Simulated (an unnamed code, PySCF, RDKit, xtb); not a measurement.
# C7H8S: ranking a sample of isomers

A sample of isomers of C7H8S is drawn. Aim: find which of them has the lowest free energy at 298.15 K, then its properties. The sample is small against all isomers, and the most stable one of this formula need not be in it.

The funnel: GFN2-xTB relaxations, single points with a density functional, relaxations at PBE0-D3(BJ)/def2-SVP, harmonic vibrations (at GFN2-xTB), and a last energy at a higher level. All values are calculated.

## (1) Candidates

Isomers were taken from a list of plausible structures; this is a sample, not all of them. That gives 14 candidates, of which 1 could not be built in three dimensions.

```csv
label,SMILES,spin
c002,C#CCC(=C=S)CC,singlet
c211,C#C[C@@H]1CC=C(C)S1,singlet
c245,C1=CS[C@H](C2C=C2)C1,singlet
c285,C/C=C/c1ccsc1,singlet
c327,C=C=C=C/C=C\SC,singlet
c403,C#CC(C#C)CSC,singlet
c460,S[C@H]1[C@@H]2[C@H]3[C@@H]2[C@H]2[C@@H]1[C@@H]32,singlet
c761,CC1=CC=CC(=S)C1,singlet
c763,C#C[C@@H]1SC[C@@H]1C=C,singlet
c782,C=C[C@@H]1C=CCC1=S,singlet
c784,C=C1[C@@H]2C(=S)CC[C@H]12,singlet
c858,CSC1=C[C@@H]2C=C[C@H]12,singlet
c894,CC#CC#CCSC,singlet
```

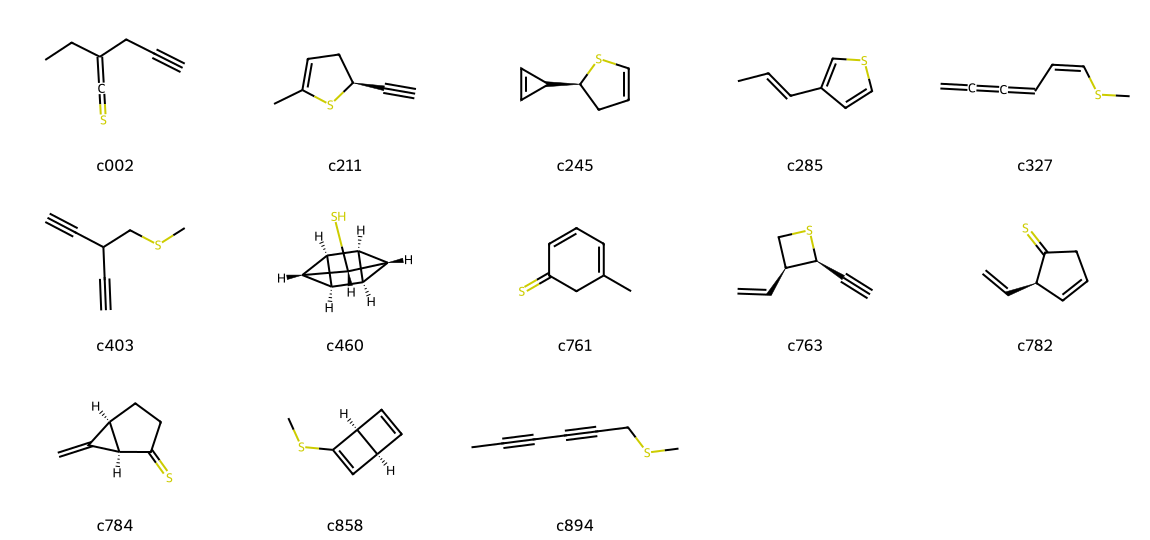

Structural formulas of the candidates.

Candidates are built by distance geometry, with a force field where one applies, in up to four conformers (letters a to d).

## (2) Cheap relaxation of all starts

All 29 starts are relaxed the same way. One of them, c782a (taken from a list of plausible isomers, embedded by distance geometry and MMFF94), in full:

File start.xyz:

```xyz
16
c782a
C      0.749156     0.370414    -3.791107
C      0.954202     1.136441    -2.741977
C      0.981615     0.740408    -1.252312
C      0.798626    -0.747464    -1.070647
C     -0.301023    -1.093829    -0.443818
C     -1.236041     0.038738    -0.108705
C     -0.317501     1.151561    -0.541155
S     -0.728373     2.766087    -0.201585
H      0.832967     0.851002    -4.782309
H      0.585207    -0.654691    -3.740010
H      1.196133     2.193663    -2.862144
H      1.810506     1.098018    -0.743496
H      1.570008    -1.432609    -1.323740
H     -0.612817    -2.170920    -0.232389
H     -1.453227     0.056686     1.040514
H     -2.153735    -0.006335    -0.696374
```

The run is started by

```console
$ xtb start.xyz --gfn 2 --opt
```

Log (excerpt; [...] marks lines left out):

```text
* xtb version 6.7.1
[...]
          :  # basis functions                  46          :
[...]
          :  # electrons                        42          :
[...]
          :  Hamiltonian                  GFN2-xTB          :
[...]
          :  net charge                          0          :
          :  unpaired electrons                  0          :
[...]
   *** convergence criteria satisfied after 13 iterations ***
[...]
   *** GEOMETRY OPTIMIZATION CONVERGED AFTER 8 ITERATIONS ***
[...]
   *** convergence criteria satisfied after 3 iterations ***
[...]
         ::                     SUMMARY                     ::
         :::::::::::::::::::::::::::::::::::::::::::::::::::::
         :: total energy             -22.238933079111 Eh    ::
         :: gradient norm              0.000549558211 Eh/a0 ::
         :: HOMO-LUMO gap              1.628387672846 eV    ::
         ::.................................................::
         :: SCC energy               -22.593911025915 Eh    ::
         :: -> isotropic ES            0.007835336117 Eh    ::
         :: -> anisotropic ES          0.000921561280 Eh    ::
         :: -> anisotropic XC          0.016954197001 Eh    ::
         :: -> dispersion             -0.013709045617 Eh    ::
         :: repulsion energy           0.354977946804 Eh    ::
         :: add. restraining           0.000000000000 Eh    ::
         :: total charge              -0.000000000000 e     ::
         :::::::::::::::::::::::::::::::::::::::::::::::::::::
[...]
        21        2.0000           -0.3553077              -9.6684 (HOMO)
        22                         -0.2954655              -8.0400 (LUMO)
[...]
          | TOTAL ENERGY              -22.238933079111 Eh   |
          | GRADIENT NORM               0.000549558211 Eh/α |
          | HOMO-LUMO GAP               1.628387672846 eV   |
           -------------------------------------------------
[...]
```

## (3) What the search left

29 of the 29 relaxations converged; 3 ended on a minimum already found. 26 distinct structures remain, the lowest 22 here:

```csv
label,start,SMILES after,spin,energy (kcal/mol)
c761a,drawn,CC1=CC=CC(=S)C1,singlet,0.0
c285a,drawn,C/C=C/c1ccsc1,singlet,2.3
c285b,drawn,C/C=C/c1ccsc1,singlet,2.6
c460a,drawn,S[C@H]1[C@@H]2[C@H]3[C@@H]2[C@H]2[C@@H]1[C@@H]32,singlet,18.4
c784a,drawn,C=C1[C@@H]2C(=S)CC[C@H]12,singlet,18.6
c782a,drawn,C=C[C@@H]1C=CCC1=S,singlet,21.5
c782b,drawn,C=C[C@@H]1C=CCC1=S,singlet,22.3
c211b,drawn,C#C[C@@H]1CC=C(C)S1,singlet,30.9
c211a,drawn,C#C[C@@H]1CC=C(C)S1,singlet,31.2
c858b,drawn,CSC1=C[C@@H]2C=C[C@H]12,singlet,49.8
c858a,drawn,CSC1=C[C@@H]2C=C[C@H]12,singlet,50.4
c245a,drawn,C1=CS[C@H](C2C=C2)C1,singlet,51.2
c245d,drawn,C1=CS[C@H](C2C=C2)C1,singlet,51.5
c245c,drawn,C1=CS[C@H](C2C=C2)C1,singlet,51.6
c763b,drawn,C#C[C@@H]1SC[C@@H]1C=C,singlet,52.1
c763c,drawn,C#C[C@@H]1SC[C@@H]1C=C,singlet,52.4
c002a,drawn,C#CCC(=C=S)CC,singlet,53.2
c002c,drawn,C#CCC(=C=S)CC,singlet,53.3
c002b,drawn,C#CCC(=C=S)CC,singlet,53.4
c894a,drawn,CC#CC#CCSC,singlet,57.2
c327a,drawn,C=C=C=C/C=C\SC,singlet,60.9
c327b,drawn,C=C=C=C/C=C\SC,singlet,61.6
```

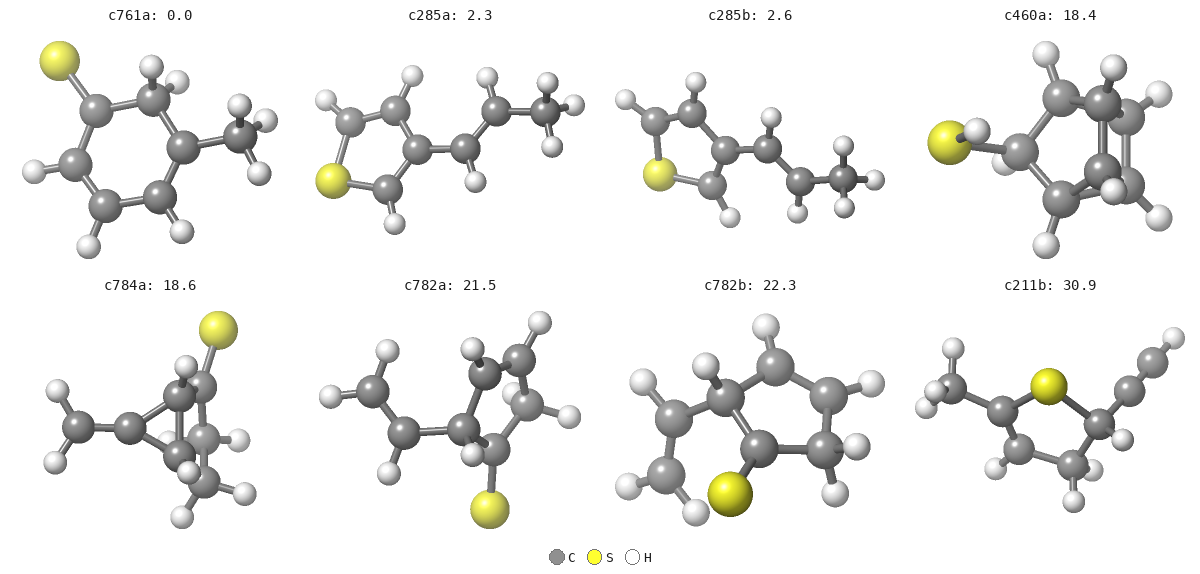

The 8 lowest minima that did not fall apart, with their GFN2-xTB energies in kcal/mol.

## (4) Second filter: single points

A choice of the minima (the low ones first, few conformers of a pattern, up to a cap) and the lowest that fell apart get a single point at r2SCAN-D4/def2-SVP on the tight-binding geometry, and one at HF/STO-3G for comparison. The lowest singlets are also tried as triplets at the same geometry (label ending in t). The first, c761a:

File input.yaml:

```yaml
crystal:
  periodic: [false, false, false]
  atoms:
    - {symbol: C, position_ang: [0.555561, 1.756396, -3.093232]}
    - {symbol: C, position_ang: [0.423024, 0.741988, -2.007333]}
    - {symbol: C, position_ang: [1.476727, 0.090553, -1.482013]}
    - {symbol: C, position_ang: [1.309637, -0.871437, -0.440491]}
    - {symbol: C, position_ang: [0.086268, -1.171251, 0.061477]}
    - {symbol: C, position_ang: [-1.088325, -0.542330, -0.424941]}
    - {symbol: C, position_ang: [-0.960716, 0.476675, -1.515190]}
    - {symbol: S, position_ang: [-2.573809, -0.916388, 0.186055]}
    - {symbol: H, position_ang: [-0.028713, 1.459956, -3.963694]}
    - {symbol: H, position_ang: [1.592264, 1.875596, -3.395239]}
    - {symbol: H, position_ang: [0.175430, 2.721769, -2.758851]}
    - {symbol: H, position_ang: [2.476464, 0.285872, -1.841630]}
    - {symbol: H, position_ang: [2.190510, -1.364634, -0.055793]}
    - {symbol: H, position_ang: [-0.032656, -1.902091, 0.847065]}
    - {symbol: H, position_ang: [-1.591514, 0.168184, -2.357945]}
    - {symbol: H, position_ang: [-1.406217, 1.416969, -1.166853]}
basis:
  gaussian: {orbitals: def2-SVP}
hamiltonian: {xc: {name: r2SCAN}, dispersion: d4}
scf: {lower_state_search: off}
```

The run is started by

```console
$ dft run input.yaml --threads 4 --pin off --max-ram 7830MiB --events-out events.jsonl --progress --plain --runs-dir runs
```

Log (excerpt; [...] marks lines left out):

```text
Warning: RAYON_NUM_THREADS=4 ignored (pool sized by the plan → 4); use --threads N
Functional definition: r2SCAN
  name "r2SCAN"
[...]
1775 factors; their error is unknown
[...]
mean field -18210.07992601 eV, -669.2080940454 hartree, gradient 5.6e-6 eV, S^2 0.000000; 0 other end points of the search recorded, 0 dependent functions left out
reference -18210.07993685 eV, -669.2080944436 hartree; 33, 33 occupied and 123, 123 virtual orbitals, 1775 factors
Total energy: -18210.20451588 eV, -669.2126726387 hartree
Checks for a lower state left out: stability, starts, cluster_reference, orbital_swaps, neighbouring_geometries, increment
```

Wall time 2.7 s (4 threads of Arm Neoverse V1, shared host); peak memory 0.22 GiB.

Relative energies in kcal/mol, each column from its lowest structure that stays in one piece:

```csv
label,SMILES,spin,GFN2-xTB,HF/STO-3G,r2SCAN-D4/def2-SVP
c285a,C/C=C/c1ccsc1,singlet,2.3,0.0,0.0
c285b,C/C=C/c1ccsc1,singlet,2.6,0.2,1.1
c761a,CC1=CC=CC(=S)C1,singlet,0.0,17.3,1.7
c782a,C=C[C@@H]1C=CCC1=S,singlet,21.5,33.6,26.2
c782b,C=C[C@@H]1C=CCC1=S,singlet,22.3,34.5,28.6
c784a,C=C1[C@@H]2C(=S)CC[C@H]12,singlet,18.6,33.5,32.0
c761at,CC1=CC=CC(=S)C1,triplet,–,–,37.6
c460a,S[C@H]1[C@@H]2[C@H]3[C@@H]2[C@H]2[C@@H]1[C@@H]32,singlet,18.4,21.4,46.6
c285at,C/C=C/c1ccsc1,triplet,–,–,73.4
```

## (5) Third filter: density-functional geometries

3 candidates are relaxed at PBE0-D3(BJ)/def2-SVP (chosen among the lowest in one piece, one conformer a pattern). The first, c285a:

File input.yaml:

```yaml
crystal:
  periodic: [false, false, false]
  atoms:
    - {symbol: C, position_ang: [1.136766, -0.103274, -4.210752]}
    - {symbol: C, position_ang: [0.389217, -0.083949, -2.922234]}
    - {symbol: C, position_ang: [0.826143, 0.511711, -1.815215]}
    - {symbol: C, position_ang: [0.133990, 0.554876, -0.543843]}
    - {symbol: C, position_ang: [-1.138581, -0.021038, -0.254444]}
    - {symbol: C, position_ang: [-1.532857, 0.181390, 1.023129]}
    - {symbol: C, position_ang: [0.651583, 1.179685, 0.557534]}
    - {symbol: S, position_ang: [-0.375059, 1.079769, 1.928043]}
    - {symbol: H, position_ang: [2.083560, 0.424239, -4.123062]}
    - {symbol: H, position_ang: [1.332545, -1.130810, -4.517856]}
    - {symbol: H, position_ang: [0.544447, 0.365095, -4.997185]}
    - {symbol: H, position_ang: [-0.562275, -0.597386, -2.931533]}
    - {symbol: H, position_ang: [1.783216, 1.019140, -1.828969]}
    - {symbol: H, position_ang: [-1.727862, -0.559870, -0.973363]}
    - {symbol: H, position_ang: [-2.436886, -0.139209, 1.501390]}
    - {symbol: H, position_ang: [1.587161, 1.696996, 0.639400]}
basis:
  gaussian:
    orbitals: def2-SVP
hamiltonian:
  xc: pbe0
  dispersion: d3bj
scf:
  lower_state_search: off
relax:
  f_tol: 0.006
```

The run is started by

```console
$ dft run input.yaml --threads 4 --pin off --max-ram 7830MiB --events-out events.jsonl --progress --plain --runs-dir runs
```

Log (excerpt; [...] marks lines left out):

```text
Warning: RAYON_NUM_THREADS=4 ignored (pool sized by the plan → 4); use --threads N
[...]
Functional definition: PBE0
  name "PBE0"
[...]
1784 factors; integrals over basis functions are off by at most 3.1e-4 eV
[...]
mean field -18202.78493086 eV, -668.9400079182 hartree, gradient 2.4e-6 eV, S^2 0.000000; 0 other end points of the search recorded, 0 dependent functions left out
[...]
Atom 12 at     1.802521     1.020298    -1.836128 Å, force    -0.000394     0.000366     0.000944 eV/Å
Atom 13 at    -1.746799    -0.571036    -0.967690 Å, force    -0.000591    -0.000229     0.000625 eV/Å
Atom 14 at    -2.467505    -0.148628     1.525136 Å, force    -0.000054    -0.000564    -0.001109 eV/Å
Atom 15 at     1.604505     1.712897     0.653610 Å, force    -0.000067    -0.000244    -0.001034 eV/Å
Dipole moment:    -0.011337    -0.060387    -0.168697 e Å
Checks for a lower state left out: stability, starts, cluster_reference, orbital_swaps, neighbouring_geometries, increment
```

It took 18 s on 4 threads of Arm Neoverse V1, shared host; peak memory 0.43 GiB.

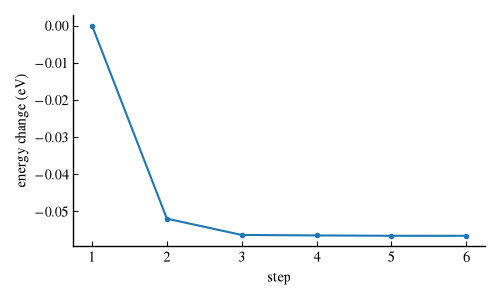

Energy along the run, all evaluated steps.

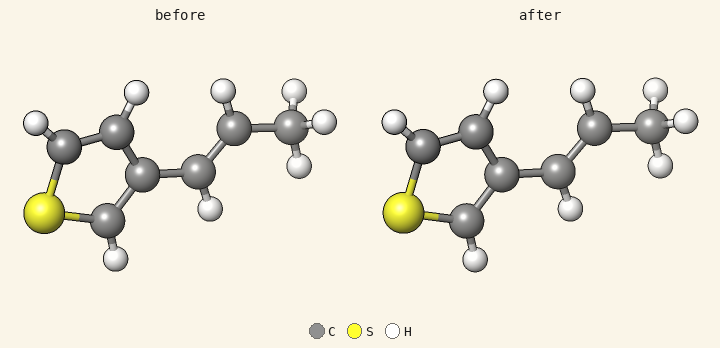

Before and after, at one scale.

After the run. Bond lengths: C1–C2 1.490 Å, C2–C3 1.342 Å, C3–C4 1.459 Å, C4–C5 1.435 Å, C5–C6 1.366 Å, C4–C7 1.379 Å, C6–S8 1.719 Å, C7–S8 1.714 Å, C1–H9 1.100 Å, C1–H10 1.103 Å, C1–H11 1.103 Å, C2–H12 1.097 Å, C3–H13 1.097 Å, C5–H14 1.090 Å, C6–H15 1.089 Å, C7–H16 1.090 Å. Some angles: C1–C2–C3 124.8°, C2–C3–C4 126.4°, C3–C4–C5 126.2°, C3–C4–C7 122.8°, C5–C4–C7 110.9°, C4–C5–C6 113.1°, C5–C6–S8 111.8°, C4–C7–S8 112.6°, C6–S8–C7 91.7°, C1–C2–H12 116.2°.

## (6) The relaxed candidates

```csv
label,spin,r2SCAN-D4/def2-SVP (kcal/mol),"PBE0-D3(BJ)/def2-SVP, relaxed (kcal/mol)",time
c285a,singlet,0.0,0.0,18 s
c761a,singlet,1.7,2.2,19 s
c782a,singlet,26.2,24.3,29 s
```

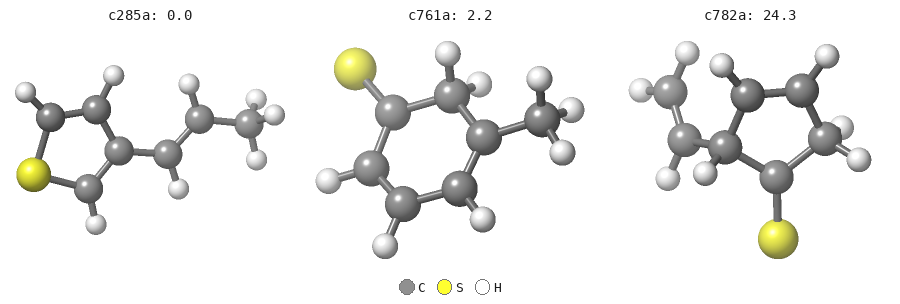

The relaxed structures, with energies at PBE0-D3(BJ)/def2-SVP in kcal/mol.

(Continued in part 2 of 3.)
